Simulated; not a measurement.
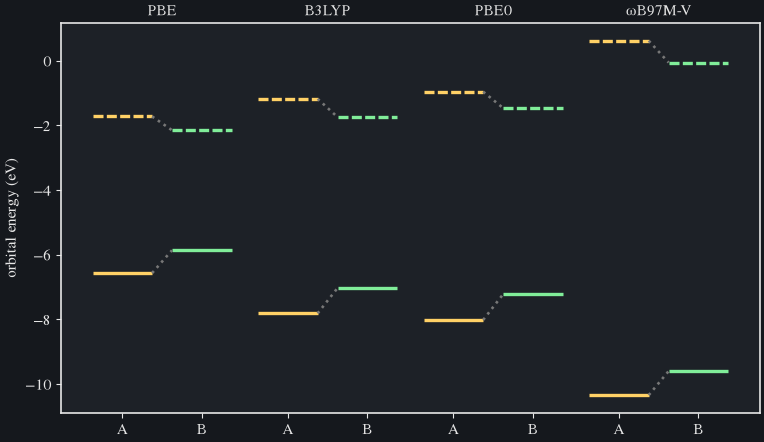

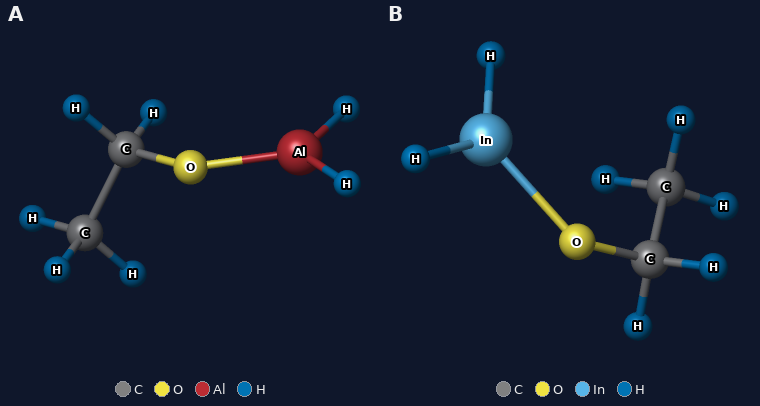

One change: A, C₂H₇AlO (SMILES CC[O][AlH2]), becomes B, C₂H₇InO (SMILES CC[O][InH2]). AlH₂ on O is replaced by InH₂. HOMO (solid) and LUMO (dashed) computed in def2-TZVPP at PBE0-D4/def2-TZVP geometries, both minima by their frequencies, gas phase. Empty levels above zero depend strongly on the basis.

What does the change do to HOMO and LUMO?

Answer. PBE: the HOMO rises by 0.70 eV, the LUMO falls by 0.43 eV, and the separation goes from 4.85 to 3.71 eV. B3LYP: the HOMO rises by 0.78 eV, the LUMO falls by 0.56 eV, and the separation goes from 6.64 to 5.29 eV. PBE0: the HOMO rises by 0.79 eV, the LUMO falls by 0.50 eV, and the separation goes from 7.06 to 5.76 eV. ωB97M-V: the HOMO rises by 0.74 eV, the LUMO falls by 0.67 eV, and the separation goes from 10.96 to 9.55 eV.

Do the functionals agree on the effect?

Answer. They agree on the direction for both levels; the HOMO shift lies between 0.70 and 0.79 eV and the LUMO shift between −0.67 and −0.43 eV, while the separations themselves differ by up to 6.1 eV between functionals.

Known limits of this run: core potentials past krypton; spin-orbit coupling is left out, and with In it can shift these values; one conformer of each flexible molecule.
